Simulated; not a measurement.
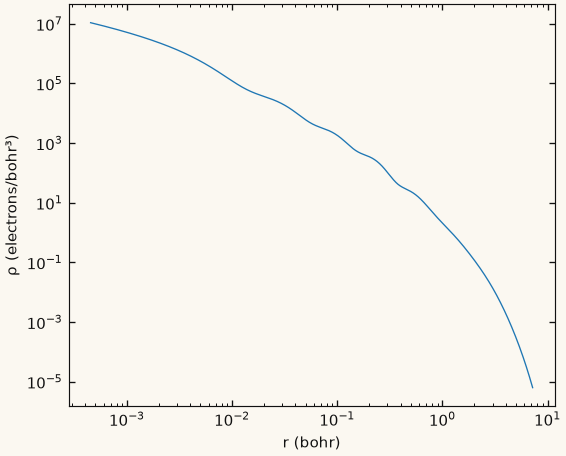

System: atomic roentgenium (Rg), configuration [Rn] 5f14 6d10 7s1 (high spin). Theory: scalar-relativistic Kohn-Sham, revPBE, spin-polarised, spherical densities, finite nucleus (computed with the in-house radial solver).

```
Z 111
configuration [Rn] 5f14 6d10 7s1
relativity scalar-relativistic
functional pbe_r,pbe
spin polarised
nucleus finite rms 6.0522 fm
c 137.035999084
```

The plot shows the electron density ρ(r) on a logarithmic scale.

**Read the plot.**

The density falls from 1.1×10⁷ electrons/bohr³ at the inner end (r = 0.00045 bohr) to 0.001 at r = 4.35 bohr, a common measure of the size of an atom or ion. The steps in the slope mark the shells; the radial density has its minima at 0.012, 0.056, 0.16 and 0.41 bohr.

Cost: the run behind this needed 0.29 s (wall time) on one thread (processor not recorded).
